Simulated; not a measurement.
Dy (P6_3/mmc, No. 194): a calculation's starting geometry.

```
Dy
1.0
     3.59000    0.00000    0.00000
    -1.79500    3.10903    0.00000
     0.00000    0.00000    5.64707
Dy
2
Direct
  0.33333 0.66667 0.75000
  0.66667 0.33333 0.25000
```

**What will a HAADF-like image along [001] show? Simulation: incoherent imaging, intensity Z^1.7 per atom, probe width 1.20 Å, thin sample. The display is stretched by a gamma of 0.8; percentages refer to the linear signal.**

The columns repeat on a hexagonal net with a repeat of 3.59 Å (plane group p6mm). All columns are alike (Dy). The shortest distance between visible columns is 2.07 Å in projection. Along the beam the structure repeats every 5.65 Å.

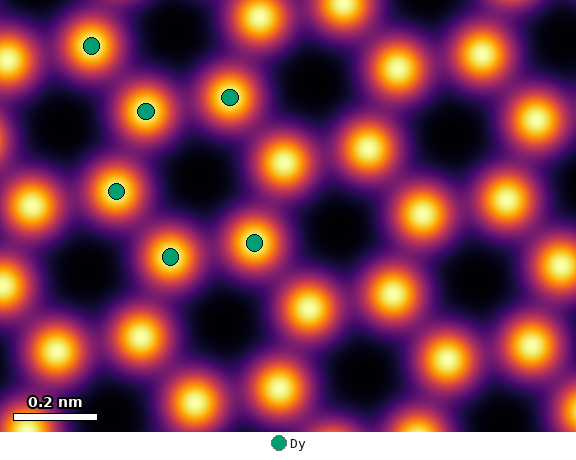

The simulated image, with the columns of the model marked in one corner.

Time and hardware: the PBE+U single point behind this (2 atoms in its input) took 4.9 s of wall time on 4 threads (processor not recorded). The program was a development build.
